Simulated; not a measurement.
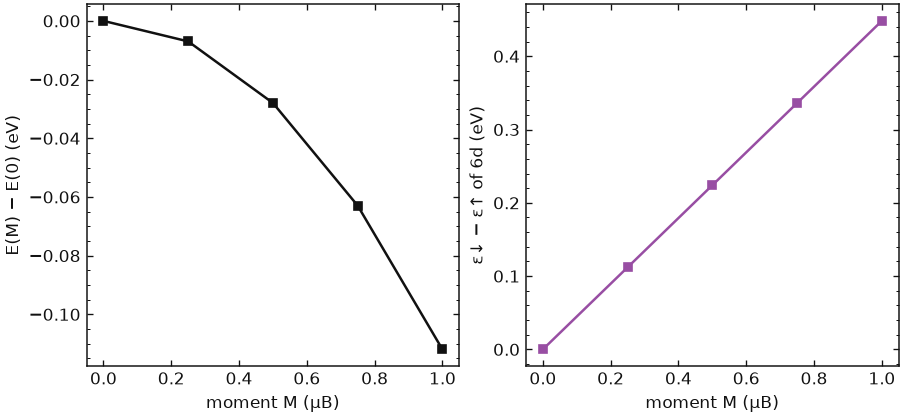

For Ds in [Rn] 5f14 6d9 7s1, the spin moment of the 6d shell is fixed at a series of values. All numbers are computed, not measured: scalar-relativistic Kohn-Sham, LDA (Slater exchange, Perdew-Wang correlation), spin-polarised, spherical densities, point nucleus (the in-house radial solver). The plot shows the energy and the exchange splitting.

> Describe both curves.

The energy falls with the moment, to −0.112 eV at M = 1 μB, the largest moment run; with one electron or hole in the shell the exact energy would hardly depend on M, so most of the fall is the functional's fractional-spin error. A fit E = −I M²/4 gives an exchange integral I of about 0.45 eV, and the exchange splitting grows nearly in proportion to M, to 0.448 eV (0.45 eV per μB).

Time and hardware: 5 timed runs behind this took 0.54 s of wall time each, on one thread (processor not recorded).
